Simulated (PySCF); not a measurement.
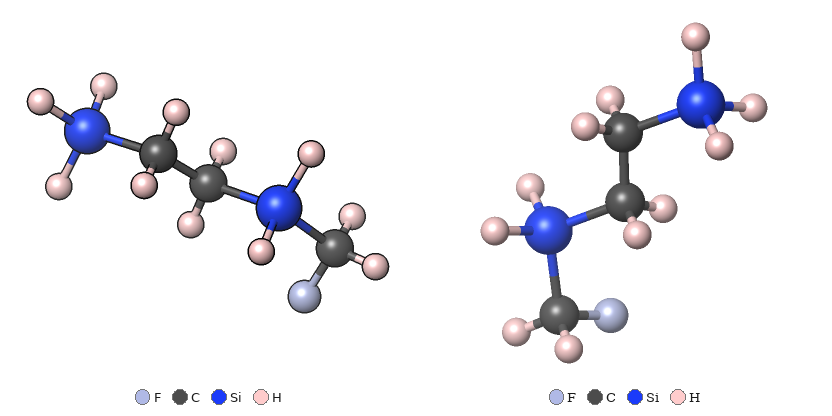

Two views of one molecule.

Computed geometry: PBE0-D3(BJ)/def2-SVP optimisation. No frequency run is at hand to confirm it as a minimum.

Q: Which formula does it have?

A: C₃H₁₁FSi₂, 17 atoms: 3 carbon, 11 hydrogen, 1 fluorine and 2 silicon.

Q: How many bonds of each kind are drawn?

A: 6 C–H, 5 Si–H, 3 C–Si, 1 C–F, 1 C–C.

Q: Which point group does it belong to?

A: C1.

Q: Give a SMILES string for it.

A: FC[SiH2]CC[SiH3]

Q: Name some functional groups or characteristic bonds that it holds.

A: Among them: C–F bond, Si–H bond.

The PBE0-D3(BJ)/def2-SVP geometry optimisation behind this (17 atoms in its input) took 50 s (wall time) on one thread (processor not recorded).
